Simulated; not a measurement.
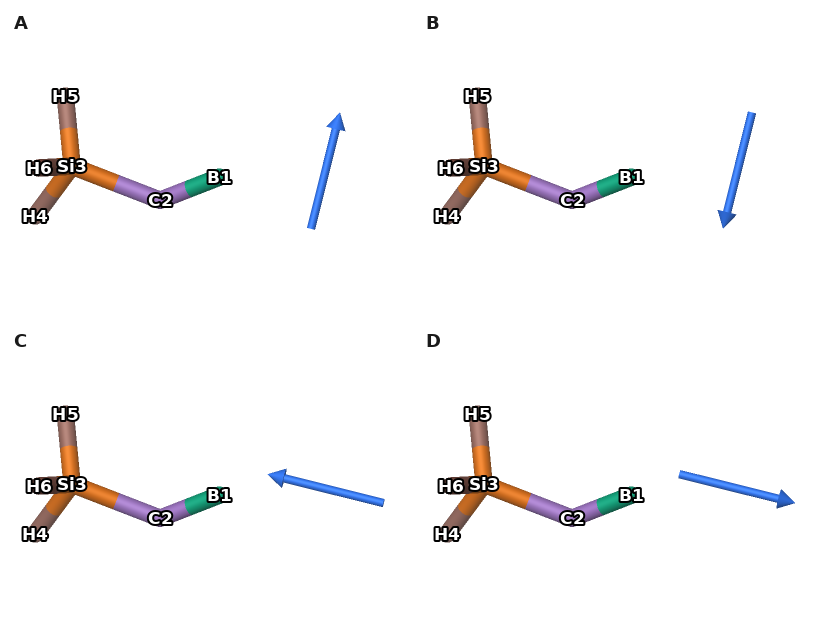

The same molecule four times, each with an arrow. Computed geometry: PBE0-D4/def2-TZVP optimisation. No frequency run is at hand to confirm it as a minimum. Properties computed with RKS PBE0-D4/def2-TZVP.

> Which arrow points along the dipole moment, from the negative to the positive end?

D. The dipole moment is 0.75 D; it points from the side of H4, H5, H6 to the side of B1 (the outermost atoms at the two ends).

The PBE0-D4/def2-TZVP relaxation behind this (6 atoms in its input) took 29 s on 2 threads of Arm Neoverse V2. The host was shared with other jobs. The program was a development build.
